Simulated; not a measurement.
# Infrared spectrum of ZrC from first principles

ZrC in the cubic space group F4̄3m, with a = 5.091 Å. The modes were computed with PBE by linear response (a plane-wave cutoff of 420 eV and 12 × 12 × 12 k-points), at the computed lattice constants. Each line is drawn with a width of 6 cm⁻¹, chosen for the plot; the lines are those of transverse modes, and the longitudinal ones of polar modes lie higher.

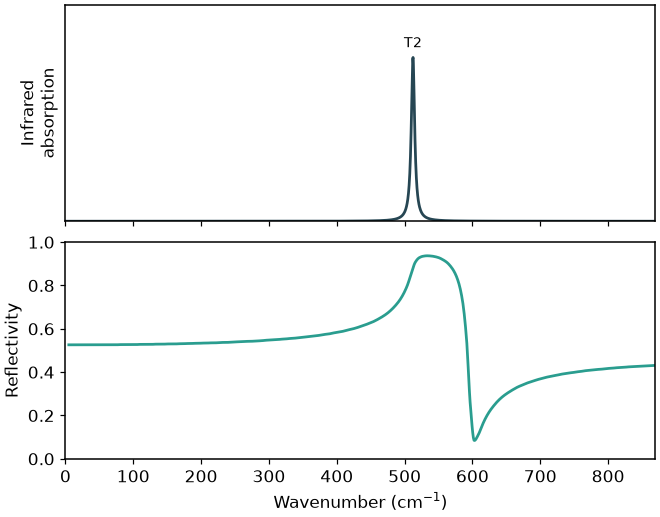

With two atoms in the primitive cell there are 3 optical modes. The two transverse ones lie at 512.3 cm⁻¹; the longitudinal one is lifted by its electric field. The vibrations raise the dielectric constant from 28.84 (electrons alone) to 39.3. By the Lyddane–Sachs–Teller relation the longitudinal partner of the single infrared mode then lies at 598 cm⁻¹. More than 80 % of the light is reflected from about 505 to 580 cm⁻¹: the reststrahlen band. The reflectivity treats each mode as an oscillator whose damping is assumed to be 2 % of its frequency.

This is a hypothetical crystal: its structure was drawn up for calculations, not measured.

Measured cost: 53 s on 2 threads of Arm Neoverse V2, shared host (DFPT phonons, PBE, ZrC, 2 atoms, k-mesh 12×12×12, cutoff 420 eV).
